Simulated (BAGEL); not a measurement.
# HF/3-21G (density fitting with qzvpp-jkfit) run of [C4H5]+ (SMILES C[c+]1cc1)

Aim: the vertical electron affinity of [C4H5]+ at HF/3-21G (density fitting with qzvpp-jkfit), from 2 runs. 

The results are computed with BAGEL 1.2.2.

**1. The molecule**

The species is [C4H5]+ (9 atoms), meant as a singlet with charge +1. SMILES: `C[c+]1cc1`. The shape is that of a GFN2-xTB optimisation.

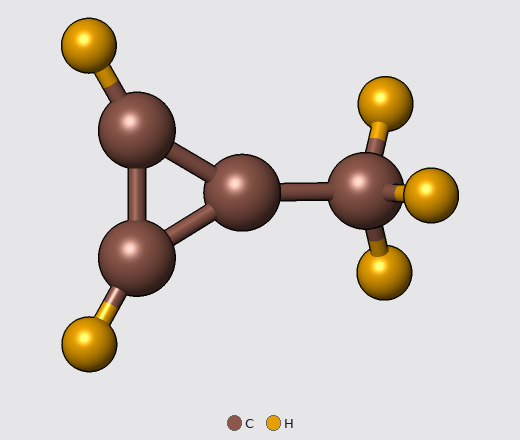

Viewed from a chosen angle; carbon brown, hydrogen amber.

**2. The energy at HF/3-21G (density fitting with qzvpp-jkfit)**

Input file input.json:

```json
{ "bagel" : [

{
  "title" : "molecule",
  "basis" : "3-21g",
  "df_basis" : "qzvpp-jkfit",
  "angstrom" : true,
  "geometry" : [
    { "atom" : "C", "xyz" : [    0.287760,    1.056530,   -0.748320 ] },
    { "atom" : "C", "xyz" : [   -0.012710,   -0.072660,    0.066140 ] },
    { "atom" : "C", "xyz" : [    0.288920,   -1.353180,    0.528330 ] },
    { "atom" : "C", "xyz" : [   -0.826680,   -0.720820,    0.994510 ] },
    { "atom" : "H", "xyz" : [   -0.218800,    0.916560,   -1.712850 ] },
    { "atom" : "H", "xyz" : [   -0.108220,    1.980620,   -0.324400 ] },
    { "atom" : "H", "xyz" : [    1.354140,    1.132640,   -0.964490 ] },
    { "atom" : "H", "xyz" : [    0.925720,   -2.212240,    0.535820 ] },
    { "atom" : "H", "xyz" : [   -1.690120,   -0.727440,    1.625270 ] }
  ]
},
{
  "title" : "hf",
  "charge" : 1
},
{
  "title" : "print",
  "file" : "orbitals.molden",
  "orbitals" : true
}

]}
```

Command:

```console
BAGEL_NUM_THREADS=1 BAGEL input.json > input.out
```

What it wrote:

```text
* using 1 threads per process

  ===============================================================
  ===============================================================

  *** Geometry ***

  { "atom" : "C", "xyz" : [      0.543788,      1.996552,     -1.414120 ] },
  { "atom" : "C", "xyz" : [     -0.024018,     -0.137308,      0.124986 ] },
  { "atom" : "C", "xyz" : [      0.545980,     -2.557140,      0.998399 ] },
  { "atom" : "C", "xyz" : [     -1.562199,     -1.362152,      1.879352 ] },
  { "atom" : "H", "xyz" : [     -0.413472,      1.732047,     -3.236817 ] },
  { "atom" : "H", "xyz" : [     -0.204506,      3.742829,     -0.613027 ] },
  { "atom" : "H", "xyz" : [      2.558954,      2.140379,     -1.822622 ] },
  { "atom" : "H", "xyz" : [      1.749357,     -4.180528,      1.012553 ] },
  { "atom" : "H", "xyz" : [     -3.193864,     -1.374662,      3.071315 ] },

  Number of auxiliary basis functions:      390

  Since a DF basis is specified, we compute 2- and 3-index integrals:
    o Being stored without compression. Storage requirement is 0.007 GB

  Number of basis functions:       46
  Number of electrons      :       29

    * METHOD: MOLECULE                             0.09

  *** RHF ***

  === Nuclear Repulsion ===
   102.7254451263

      * DIIS with orbital gradients will be used.

  === RHF iteration (3-21g) ===
      0       -153.11020988          0.01632455           0.01
      1       -153.16814665          0.00430383           0.01
      2       -153.17224169          0.00137111           0.01
      3       -153.17263026          0.00017311           0.01
      4       -153.17264162          0.00004262           0.01
      5       -153.17264231          0.00001240           0.01
      6       -153.17264237          0.00000382           0.01
      7       -153.17264238          0.00000160           0.01
      8       -153.17264238          0.00000056           0.01
      9       -153.17264238          0.00000018           0.01
     10       -153.17264238          0.00000004           0.01
     11       -153.17264238          0.00000001           0.01
     12       -153.17264238          0.00000000           0.01
    * SCF iteration converged.

    * Permanent dipole moment:
           (    0.159214,     0.495641,    -0.302196) a.u.

    * METHOD: HF                                   0.22

    * METHOD: PRINT                                0.00

  ===============================================================
```

It took 0.48 s on 1 thread of Arm Neoverse V2, shared host; peak memory 0.082 GiB.

**3. Doublet neutral C4H5 at the same level**

Input file input.json:

```json
{ "bagel" : [

{
  "title" : "molecule",
  "basis" : "3-21g",
  "df_basis" : "qzvpp-jkfit",
  "angstrom" : true,
  "geometry" : [
    { "atom" : "C", "xyz" : [       0.287760,       1.056530,      -0.748320 ] },
    { "atom" : "C", "xyz" : [      -0.012710,      -0.072660,       0.066140 ] },
    { "atom" : "C", "xyz" : [       0.288920,      -1.353180,       0.528330 ] },
    { "atom" : "C", "xyz" : [      -0.826680,      -0.720820,       0.994510 ] },
    { "atom" : "H", "xyz" : [      -0.218800,       0.916560,      -1.712850 ] },
    { "atom" : "H", "xyz" : [      -0.108220,       1.980620,      -0.324400 ] },
    { "atom" : "H", "xyz" : [       1.354140,       1.132640,      -0.964490 ] },
    { "atom" : "H", "xyz" : [       0.925720,      -2.212240,       0.535820 ] },
    { "atom" : "H", "xyz" : [      -1.690120,      -0.727440,       1.625270 ] }
  ]
},

{ "title" : "uhf", "nopen" : 1 },

{ "title" : "print", "file" : "orbitals.molden", "orbitals" : true }

]}
```

Command:

```console
BAGEL_NUM_THREADS=1 BAGEL input.json > input.out
```

What it wrote:

```text
* using 1 threads per process

  ===============================================================
  ===============================================================

  *** Geometry ***

  { "atom" : "C", "xyz" : [      0.543788,      1.996552,     -1.414120 ] },
  { "atom" : "C", "xyz" : [     -0.024018,     -0.137308,      0.124986 ] },
  { "atom" : "C", "xyz" : [      0.545980,     -2.557140,      0.998399 ] },
  { "atom" : "C", "xyz" : [     -1.562199,     -1.362152,      1.879352 ] },
  { "atom" : "H", "xyz" : [     -0.413472,      1.732047,     -3.236817 ] },
  { "atom" : "H", "xyz" : [     -0.204506,      3.742829,     -0.613027 ] },
  { "atom" : "H", "xyz" : [      2.558954,      2.140379,     -1.822622 ] },
  { "atom" : "H", "xyz" : [      1.749357,     -4.180528,      1.012553 ] },
  { "atom" : "H", "xyz" : [     -3.193864,     -1.374662,      3.071315 ] },

  Number of auxiliary basis functions:      390

  Since a DF basis is specified, we compute 2- and 3-index integrals:
    o Being stored without compression. Storage requirement is 0.007 GB

  Number of basis functions:       46
  Number of electrons      :       29

    * METHOD: MOLECULE                             0.09

  *** Open-shell HF ***

  === Nuclear Repulsion ===
   102.7254451263

      * DIIS with orbital gradients will be used.

  === UHF iteration (3-21g) ===
      0       -153.23625970          0.03926143           0.03
      1       -153.31050021          0.01274292           0.03
      2       -153.32080812          0.00603102           0.03
      3       -153.32407707          0.00141233           0.03
      4       -153.32613354          0.00035746           0.03
      5       -153.32694932          0.00031943           0.03
      6       -153.32713612          0.00031155           0.03
      7       -153.32843214          0.00017457           0.03
      8       -153.32836435          0.00012813           0.03
      9       -153.32844844          0.00005482           0.03
     10       -153.32845051          0.00001135           0.03
     11       -153.32845064          0.00000624           0.03
     12       -153.32845071          0.00000451           0.03
     13       -153.32845077          0.00000225           0.03
     14       -153.32845077          0.00000105           0.03
     15       -153.32845077          0.00000097           0.03
     16       -153.32845078          0.00000078           0.03
     17       -153.32845078          0.00000034           0.03
     18       -153.32845078          0.00000011           0.03
     19       -153.32845078          0.00000002           0.03
     20       -153.32845078          0.00000001           0.03
     21       -153.32845078          0.00000001           0.03
    * SCF iteration converged.

    * S^2 (UHF) is 0.9395

    * Permanent dipole moment:
           (   -0.095798,    -0.434589,     0.353585) a.u.

    * METHOD: UHF                                  0.63

    * METHOD: PRINT                                0.00

  ===============================================================
```

It took 0.88 s on 1 thread of Arm Neoverse V2, shared host; peak memory 0.082 GiB.

**4. Results**

Level: HF/3-21G (density fitting with qzvpp-jkfit).

```
                                           quantity          value
                      singlet [C4H5]+: total energy  -153.17264 Eh
                       singlet [C4H5]+: HOMO energy      -19.15 eV
                       singlet [C4H5]+: LUMO energy       -2.77 eV
                     singlet [C4H5]+: HOMO–LUMO gap       16.38 eV
                 doublet neutral C4H5: total energy  -153.32845 Eh
                doublet neutral C4H5: dipole moment         1.44 D
                         doublet neutral C4H5: ⟨S²⟩          0.940
vertical electron affinity (to the doublet neutral)       4.240 eV
```

In words: At fixed nuclei the extra electron is bound by 4.24 eV (409 kJ/mol). ⟨S²⟩ (doublet neutral C4H5) is 0.94 where a pure doublet has 0.75: the reference is spin-contaminated.
